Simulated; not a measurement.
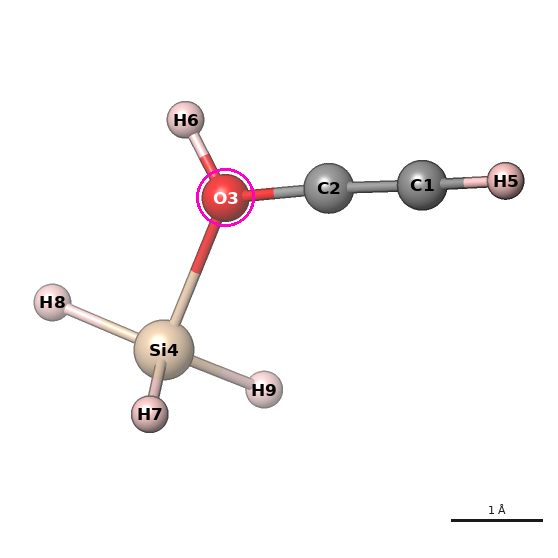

Orthographic view. Atoms fade into the background with distance from the viewer. State: charge +1, singlet. The computed structure is the end point of a PBE-D4/def2-SVP optimisation. No frequency run is at hand to confirm it as a minimum.

**Which atoms are bonded to the circled atom?**

The circled atom is O3; it is bonded to C2, Si4, H6.

**Of Si4 and H7, which is nearer the viewer?**

H7; the bond to Si4 points away from the viewer, so it looks shorter than its 1.49 Å.

**Which two atoms are farthest apart in space?**

H5 and H8, 6.09 Å.

**What is the shortest path along bonds from the circled atom to H5?**

O3–C2–C1–H5, 3 bonds; through space the two are 3.65 Å apart.

The run behind this (9 atoms in its input) needed 51 s of wall time on 2 threads of Arm Neoverse V1. The host was shared, so the time is rough. The program was a development build.
